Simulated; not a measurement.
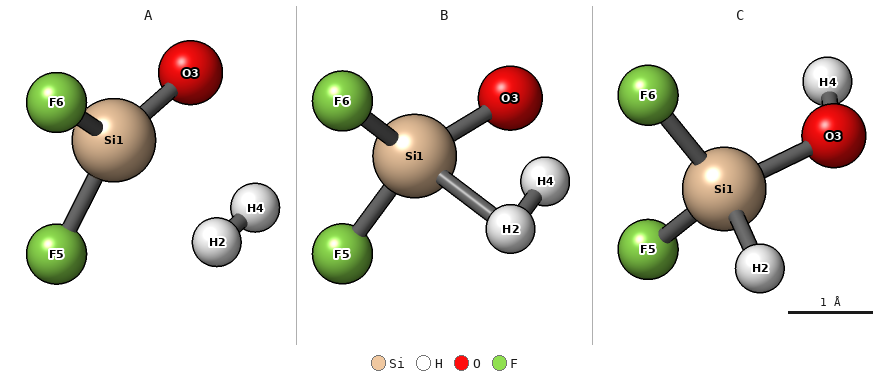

Three geometries of SiH2OF2: a saddle point and the two minima that it joins, in shuffled order. The picture is a ball-and-stick view, seen from a free direction. Sticks join atoms that are closer than about 1.2 times the sum of their covalent radii (a little more with hydrogen).

Stationary points at PBE0-D4/def2-TZVP, single-point energies with CCSD(T)/CBS, RPA@PBE, r2SCAN0-D4, SPW92 (LDA), BLYP-D4, PBE-D4 (def2-TZVPP where no basis is named). The energies are electronic, without zero-point or thermal terms, and both ends are the minima reached downhill from the saddle, with any fragments still in contact. CCSD(T)/CBS stands for a frozen-core estimate: MP2 correlation extrapolated from def2-TZVPP and def2-QZVPP, CCSD(T) minus MP2 from the smaller set.

Which frame is the transition state, what reaction does it lead through, and what barrier is to be expected?

Answer. Frame B is the saddle point. Counted by bonded pieces, C holds SiH₂OF₂ and A holds H₂ + SiOF₂. From C over the saddle to A, a bond forms: H2–H4 (3.39 → 0.93 → 0.76 Å). Bonds break: Si1–H2 (1.46 → 1.72 → 2.18 Å), O3–H4 (0.96 → 1.52 → 2.50 Å). The saddle has one imaginary mode, 1087i cm⁻¹. With CCSD(T)/CBS the barrier is 3.04 eV from C and 0.52 eV from A, and A lies 2.53 eV above C.

| level | barrier from C (eV) | barrier from A (eV) | A less C (eV) |
| --- | --- | --- | --- |
| CCSD(T)/CBS | 3.04 | 0.52 | 2.53 |
| RPA@PBE | 2.99 | 0.55 | 2.44 |
| r2SCAN0-D4 | 3.02 | 0.42 | 2.60 |
| SPW92 (LDA) | 2.56 | 0.15 | 2.41 |
| BLYP-D4 | 2.74 | 0.54 | 2.20 |
| PBE-D4 | 2.64 | 0.38 | 2.25 |

Against CCSD(T)/CBS, r2SCAN0-D4 comes closest on the barrier from C (−0.02 eV) and SPW92 (LDA) misses most (−0.48 eV).

Run times: 18 of the runs behind this (inputs of 6 atoms) took 0.9 to 63 s of wall time each (median 2.8 s), on 2 threads of Arm Neoverse V1. For example: PBE-D4/def2-TZVPP (3 runs), 1.5 to 1.7 s each; BLYP-D4/def2-TZVPP (3 runs), 1.6 to 1.8 s each; r2SCAN0-D4/def2-TZVPP (3 runs), 3.9 to 4.5 s each; PBE0-D4/def2-TZVP vibrational analysis (3 runs), 59 to 63 s each. Each time covers all that its run computed. The hosts were shared, so the times are rough. The program was a development build.
